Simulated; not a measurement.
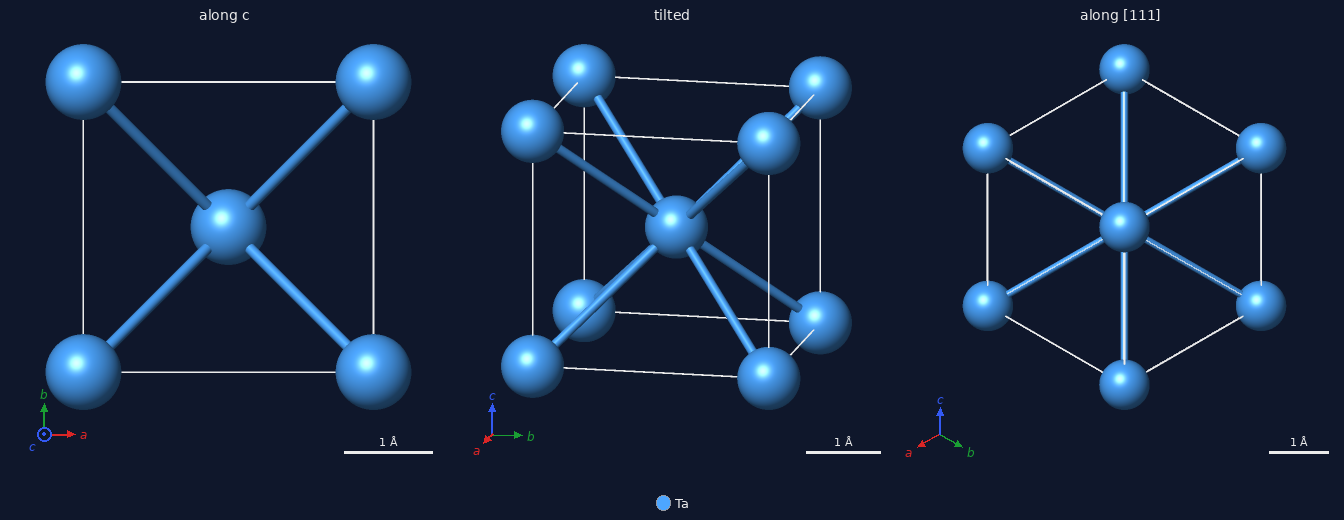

The crystal in a ball-and-stick representation, seen along the c axis, slightly off an axis and along [111]. The lines enclose the conventional unit cell; boundary atoms appear with their images.

Edges and angles: a = 3.31 Å, b = 3.31 Å, c = 3.31 Å, α = 90.00°, β = 90.00°, γ = 90.00°.

Pairs joined by sticks: Ta–Ta up to 3.21 Å (cut-off distances).

**How many atoms does the cell contain?**

2 (tantalum), counting shared atoms by their share.

**Which Bravais lattice does it have?**

Body-centred cubic.

**Name the structure type.**

Body-centred cubic (W type).

**What does the coordination shell of Ta look like?**

Each Ta has eight Ta in a cubic arrangement at about 2.9 Å. Not all metal-metal contacts are counted.

**In how many dimensions do the bonds extend?**

The bonds build a three-dimensional framework.

The structure was taken from the standard structure of this element. Earlier steps of the study may have refined or changed the cell and positions. The program was used for an electronic-structure calculation on it.

Timing: the HSE06 single point behind this took 27 s (wall time) on 4 threads (processor not recorded). The program was a development build.
